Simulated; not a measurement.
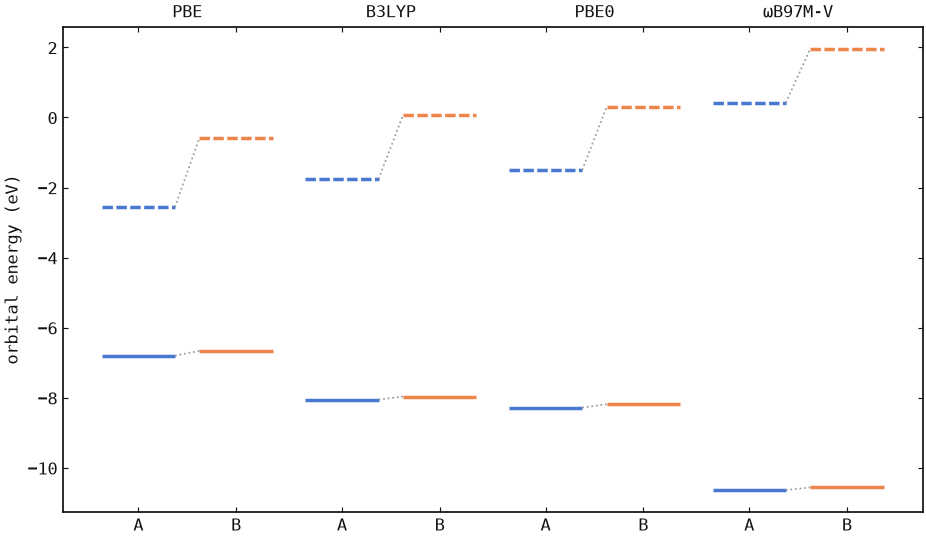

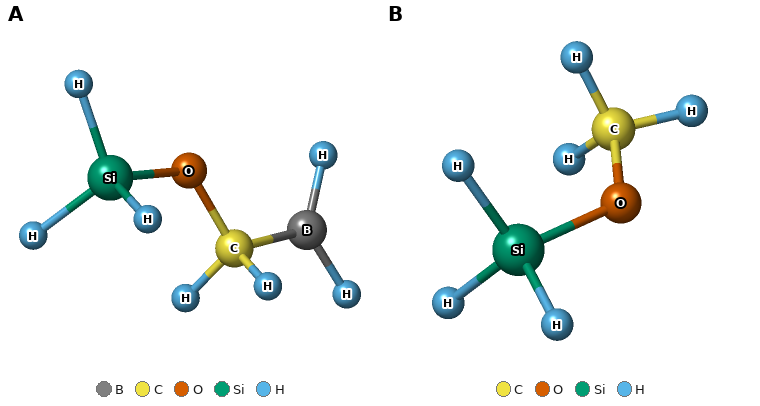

One change: A, CH₇BOSi (SMILES BCO[SiH3]), becomes B, CH₆OSi (SMILES CO[SiH3]). BH₂ on C is replaced by H. HOMO (solid) and LUMO (dashed) computed in def2-TZVPP at PBE0-D4/def2-TZVP geometries, both minima by their frequencies, gas phase. Empty levels above zero depend strongly on the basis.

> What does the change do to HOMO and LUMO?

PBE: the HOMO rises by 0.13 eV, the LUMO rises by 1.97 eV, and the separation goes from 4.24 to 6.08 eV. B3LYP: the HOMO rises by 0.08 eV, the LUMO rises by 1.82 eV, and the separation goes from 6.30 to 8.03 eV. PBE0: the HOMO rises by 0.09 eV, the LUMO rises by 1.79 eV, and the separation goes from 6.78 to 8.48 eV. ωB97M-V: the HOMO rises by 0.08 eV, the LUMO rises by 1.54 eV, and the separation goes from 11.06 to 12.51 eV.

> Do the functionals agree on the effect?

They agree on the direction for both levels; the HOMO shift lies between 0.08 and 0.13 eV and the LUMO shift between 1.54 and 1.97 eV, while the separations themselves differ by up to 6.8 eV between functionals.

Note: one conformer of each flexible molecule.
